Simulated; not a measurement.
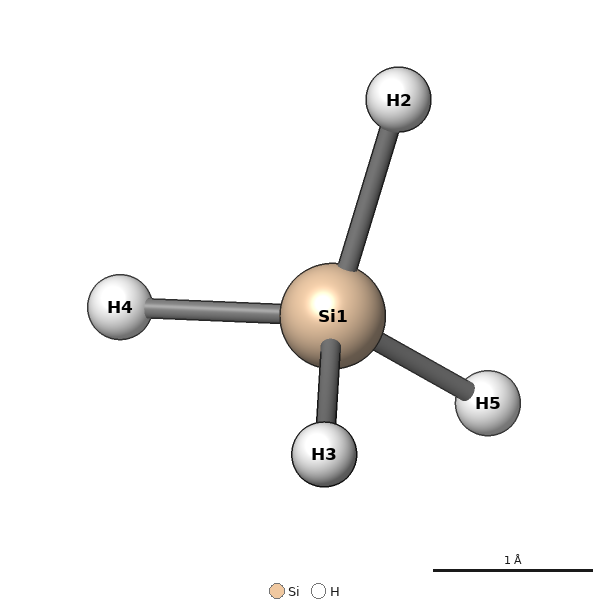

The view is orthographic, and the bar gives the scale. Computed geometry: PBE0-D4/def2-TZVP optimisation.

Give an XYZ file in the frame of the picture: x to the right, y up, z towards the viewer, origin at the mean of the atomic positions.

```xyz
5
SiH4
Si   0.00   0.00   0.00
H    0.42   1.37   0.40
H   -0.05  -0.87   1.20
H   -1.34   0.06  -0.63
H    0.98  -0.55  -0.97
```

Run time: the PBE0-D4/def2-TZVP relaxation behind this (5 atoms in its input) took 1.1 s of wall time on 4 threads of Arm Neoverse V1. The host was shared, so the time is rough. The program was a development build.
